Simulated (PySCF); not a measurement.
Input file:

```
{"job": {"kind": "nmr", "xc": "PBE0", "basis": "pcSseg-1"}, "charge": 0, "multiplicity": 1}
C      3.676081    -0.116202    -0.949556
N      2.805712     0.360756    -0.170640
N      1.532099     0.392692    -0.295873
C      0.632511    -0.348888     0.183806
C     -0.822746     0.009733     0.077791
C     -1.551760    -1.129542    -0.645328
C     -1.382539     0.155597     1.498726
C     -1.004980     1.316858    -0.691095
H      3.447399    -0.717007    -1.827860
H      4.708617     0.097282    -0.731052
H      0.865406    -1.279079     0.709620
H     -2.615004    -0.910452    -0.709391
H     -1.162159    -1.249527    -1.653840
H     -1.424591    -2.069597    -0.112292
H     -0.876290     0.963366     2.022626
H     -2.446262     0.379389     1.461098
H     -1.242973    -0.764077     2.063287
H     -0.471311     2.122149    -0.194384
H     -2.059369     1.576730    -0.748418
H     -0.612989     1.220497    -1.699957
```

Command:

```sh
OMP_NUM_THREADS=1 python probes_run.py task.json out
```

Geometry: GFN2-xTB.

Theory: PBE0/pcSseg-1, SCF density, gas phase, non-relativistic in PySCF.

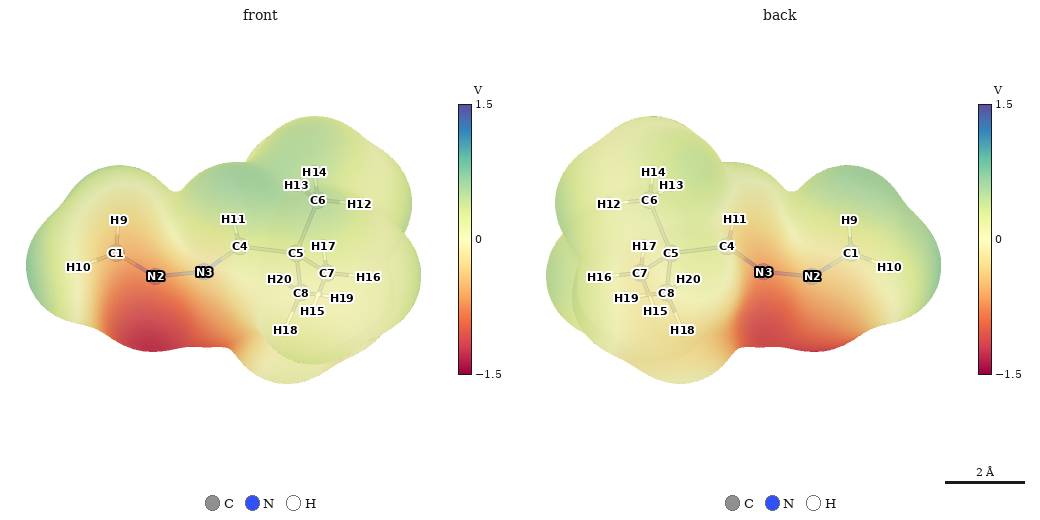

C6H12N2 (SMILES C=N/N=C/C(C)(C)C). The electrostatic potential painted on the density surface at 0.001 e/bohr³, seen from the front and from behind; the colour scale runs from red (negative) to blue (positive).

Where is the surface potential most negative and most positive?

Answer. The most negative region (about −1.3 V) lies over N2, the most positive (about +0.6 V) over H9, H10 and H11. N2 is a likely acceptor of a hydrogen bond.

What dipole moment does the calculation give?

Answer. Its dipole moment is 1.60 D.

Run time: the PBE0/pcSseg-1 NMR shielding run behind this (20 atoms in its input) took 94 s of wall time on one thread (processor not recorded).
